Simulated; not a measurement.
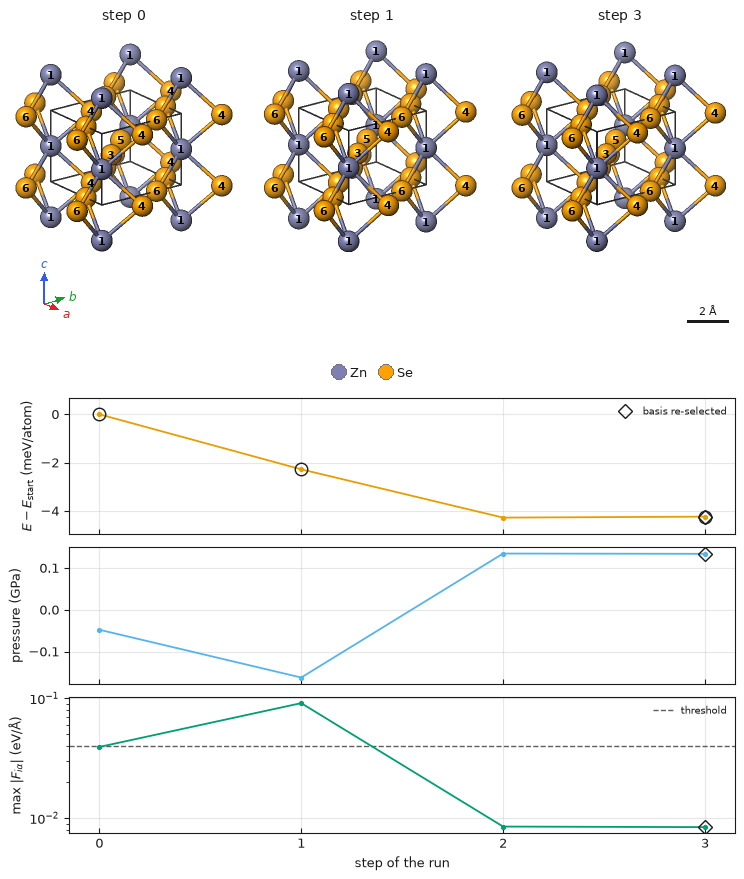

Frames of a relaxation of solid ZnSe5 (a generated structure, set up in P-62m) (coarse preliminary run), marked on the history of the run. Style: ball-and-stick. Shown: the cell of the calculation, slightly off an axis.

Level of theory: DFT PBE, scalar-relativistic, plane waves, PAW. (plane-wave cutoff 420 eV; k-point mesh 3 × 3 × 6; occupations gaussian; smearing width 0.1 eV; no spin polarisation; cell and atoms relaxed; force threshold 0.04 eV/Å; at most 70 steps)

Question: What happens along the run?

Answer: The largest moves relative to the cell, 0.024 Å, are those of Se atoms. Zn stays in place. The drawn cell changes as follows: a = b 6.498 → 6.388 Å (−1.7 %), c 3.591 → 3.670 Å (+2.2 %); the volume changes by −1.3 %. Near-neighbour distances that change, for instance: Se–Zn 2.705 → 2.724 Å. The space group stays P-62m (No. 189). The energy falls by 4.2 meV per atom in 2 accepted moves (3 points after the start). Largest force component: 0.039 eV/Å at the start, 0.0084 eV/Å at the end. The pressure goes from −0.05 to 0.13 GPa. At 1 point the geometry stayed and the basis and grid were re-selected for the new cell (energy shift of less than 0.05 meV per atom at most each time). Energy changes below include the shifts from bases selected anew. From step 0 to 1: volume −1.4 %, energy −2.3 meV per atom. From step 1 to 3: Se atoms move most (0.02 Å), volume +0.1 %, energy −2.0 meV per atom.

Run time: a run of the PBE cell relaxation behind this (6 atoms in its input) needed 41 s (wall time) on one thread of Arm Neoverse V1, with a peak memory of 0.39 GiB. Launch command: `dft run input.yaml --threads 1 --pin off --max-ram 2560MiB --backend cpu --events-out ev --progress --plain --runs-dir out`. The host was shared, and the program was a development build.
